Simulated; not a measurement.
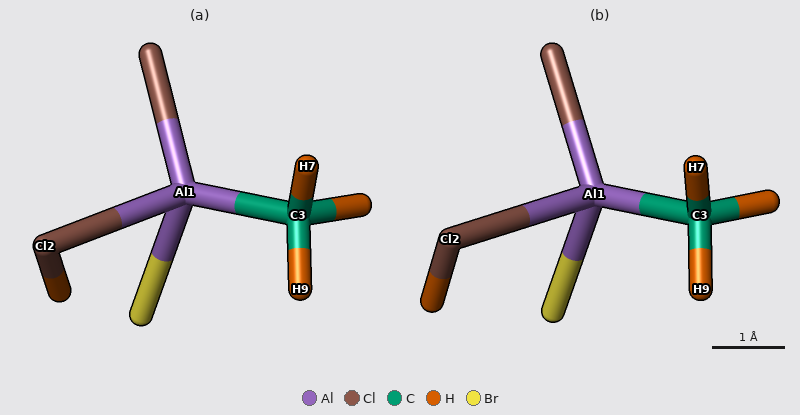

The structure of CH4AlBrCl2 (started from a transition state, displaced along its imaginary mode) before (left) and after (right) a relaxation, at one scale.

Style: stick. Shown at a tilt.

Method: RKS PBE0-D4/def2-TZVP.

Input file:
```yaml
crystal:
  periodic: [false, false, false]
  atoms:
    - {symbol: Al, position_ang: [-0.253484, 0.226630, 0.553366]}
    - {symbol: Cl, position_ang: [2.020421, -0.150156, 1.265139]}
    - {symbol: C, position_ang: [-0.334055, 0.252804, -1.383639]}
    - {symbol: Cl, position_ang: [-0.955625, 1.835584, 1.723890]}
    - {symbol: H, position_ang: [1.272750, -1.044485, 1.578081]}
    - {symbol: Br, position_ang: [-0.592477, -1.845943, 1.575472]}
    - {symbol: H, position_ang: [0.074049, 1.152186, -1.846672]}
    - {symbol: H, position_ang: [-1.393104, 0.194184, -1.653634]}
    - {symbol: H, position_ang: [0.161525, -0.620803, -1.812004]}
basis:
  gaussian: {orbitals: def2-TZVP}
hamiltonian: {xc: pbe0, dispersion: d4}
relax: {f_tol: 0.005, max_steps: 200}
```

Launched with:
```bash
dft run in.yaml --threads 8 --pin off --events-out ev --progress --plain --max-ram 19148MiB
```

> What changed between the two?

Over 9 accepted moves (10 points after the start) the energy falls by 9.88 kcal/mol. Largest force component: 3.6 eV/Å at the start, 0.0042 eV/Å at the end. The line search rejected the trial step at point 3 of the run, counted from 0. H5 moves most after the best rigid fit: 0.47 Å. Largest moves by element: H 0.47 Å, Br 0.28 Å, Al 0.22 Å, Cl 0.19 Å, C 0.05 Å. Some distances before and after: H5–Br6 2.030 → 2.691 Å, Al1–Cl2 2.412 → 2.601 Å, Cl2–H5 1.207 → 1.293 Å, Al1–Br6 2.336 → 2.297 Å. Bond angles that change, for instance: Al1–Cl2–H5 66.9° → 83.6°, Cl2–Al1–C3 109.6° → 100.5°, Cl2–Al1–Br6 82.5° → 90.9°. The run took 41 s on 8 threads of Arm Neoverse V1 (shared host).
